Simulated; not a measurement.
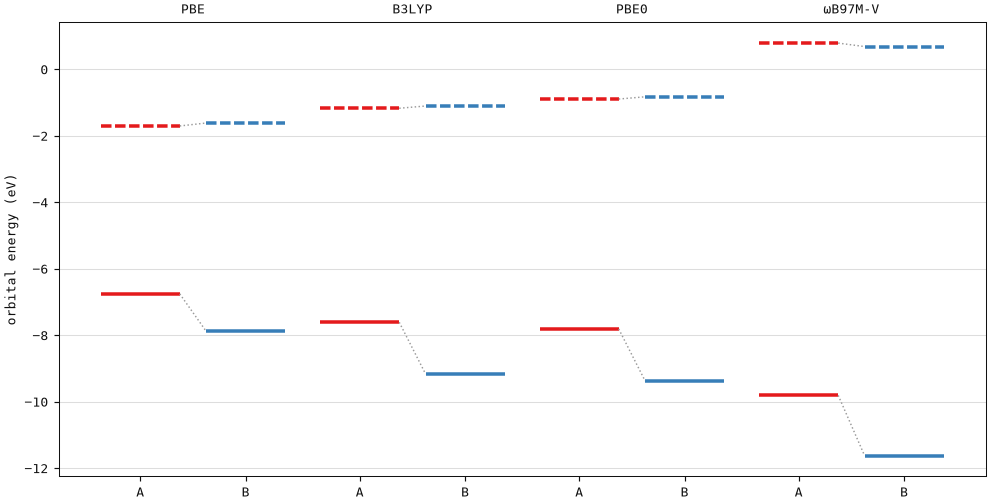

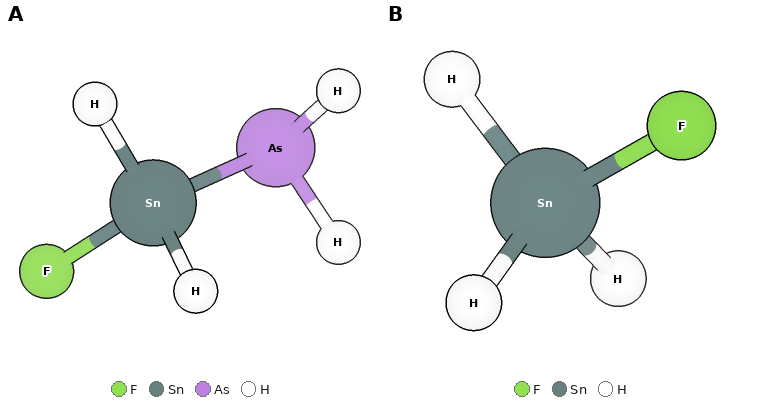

One change: A, SnAsH₄F (SMILES [F][SnH2][AsH2]), becomes B, SnH₃F (SMILES [F][SnH3]). AsH₂ on Sn is replaced by H. HOMO (solid) and LUMO (dashed) computed in def2-TZVPP at PBE0-D4/def2-TZVP geometries, both minima by their frequencies, gas phase. Empty levels above zero depend strongly on the basis.

**What does the change do to HOMO and LUMO?**

PBE: the HOMO falls by 1.12 eV, the LUMO rises by 0.09 eV, and the separation goes from 5.05 to 6.26 eV. B3LYP: the HOMO falls by 1.56 eV, the LUMO rises by 0.07 eV, and the separation goes from 6.44 to 8.06 eV. PBE0: the HOMO falls by 1.56 eV, the LUMO rises by 0.07 eV, and the separation goes from 6.92 to 8.54 eV. ωB97M-V: the HOMO falls by 1.81 eV, the LUMO falls by 0.10 eV, and the separation goes from 10.60 to 12.31 eV.

**Do the functionals agree on the effect?**

Not on every direction; the HOMO shift lies between −1.81 and −1.12 eV and the LUMO shift between −0.10 and 0.09 eV, while the separations themselves differ by up to 6.0 eV between functionals.

Note: core potentials past krypton; spin-orbit coupling is left out, and with Sn it can shift these values.
